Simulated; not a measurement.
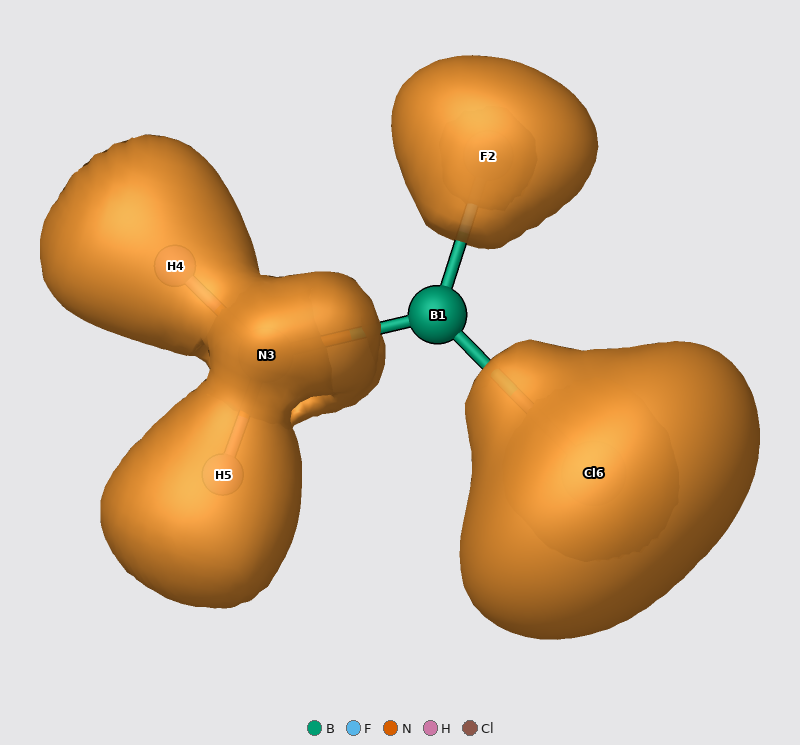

*BClFH₂N. Isosurface of the electron localisation function at 0.75 (orange), seen at a tilt. Core shells and regions of very low density are left out.*

Level of theory: RKS PBE0-D4/def2-SVP.

```json
{"atom": "B", "x (Å)": "0.0518", "y (Å)": "-0.0436", "z (Å)": "-0.0633"}
{"atom": "F", "x (Å)": "-0.0234", "y (Å)": "-0.5757", "z (Å)": "1.1514"}
{"atom": "N", "x (Å)": "1.2614", "y (Å)": "-0.0063", "z (Å)": "-0.7477"}
{"atom": "H", "x (Å)": "2.1138", "y (Å)": "-0.3785", "z (Å)": "-0.3500"}
{"atom": "H", "x (Å)": "1.3554", "y (Å)": "0.3902", "z (Å)": "-1.6714"}
{"atom": "Cl", "x (Å)": "-1.4248", "y (Å)": "0.6140", "z (Å)": "-0.7839"}
```

**Describe the localisation domains.**

At this value the surface marks out one region on Cl in which the atom's valence shell and bonds are merged, one region on F in which the atom's valence shell and bonds are merged and one joined region spread over several atoms (H, N), in which their bonds and any lone pairs are merged.

Values along some short contacts:
B–F (1.33 Å): the ELF peaks at about 0.85 between the atoms; a shared but strongly polarised pair. B–N (1.39 Å): the ELF peaks at about 0.90 between the atoms (a short, strongly polar bond).

Run time: the PBE0-D4/def2-SVP relaxation behind this (6 atoms in its input) took 11 s of wall time on 2 threads of Arm Neoverse V2, with a peak memory of 0.16 GiB. Launch command: `dft run input.yaml --threads 2 --pin off --max-ram 3072MiB --backend cpu --events-out ev --progress --plain --runs-dir out`. The host was shared with other jobs. The program was a development build.
